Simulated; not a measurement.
| atom | x (Å) | y (Å) | z (Å) |
| --- | --- | --- | --- |
| O | 0.9722 | 0.0629 | 0.5732 |
| C | 0.8511 | -0.9698 | -0.1439 |
| S | -0.5409 | -1.1971 | -1.0584 |
| Al | -0.6973 | 0.8535 | 0.1455 |
| H | 1.6672 | -1.6987 | -0.1505 |
| H | -1.6916 | 0.7637 | 1.3696 |
| H | -0.4996 | 2.1174 | -0.7812 |

Geometry: PBE0-D4/def2-TZVP.

Theory: RKS PBE0-D4/def2-TZVPP.

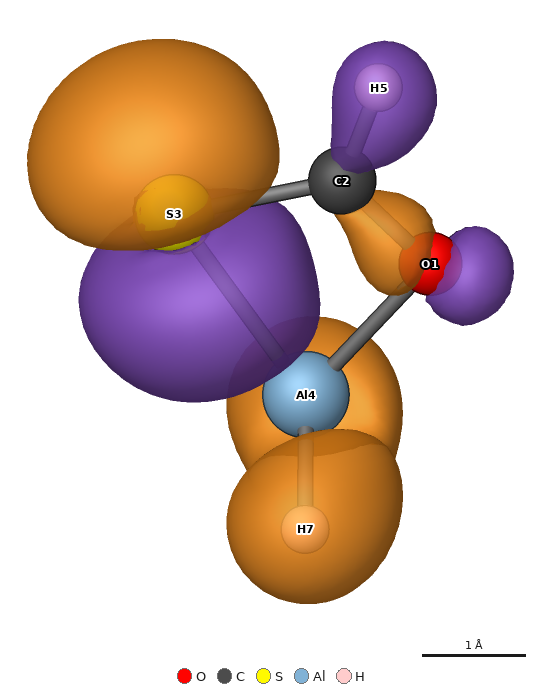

CH$_{3}$AlOS. The HOMO−1 at ±0.1 Å⁻³ᐟ² (orange and purple are the two phases), seen at an oblique angle.

What is the character of this orbital?

By Hirshfeld shares it lies mainly on S3 (about 60 %), Al4 (about 15 %), H7 (about 5 %) and H6 (about 5 %). Its energy is −8.51 eV.

The PBE0-D4/def2-TZVPP single point behind this (7 atoms in its input) took 1.4 s on 2 threads of Intel Xeon 6975P-C. The host was shared, and the program was a development build.
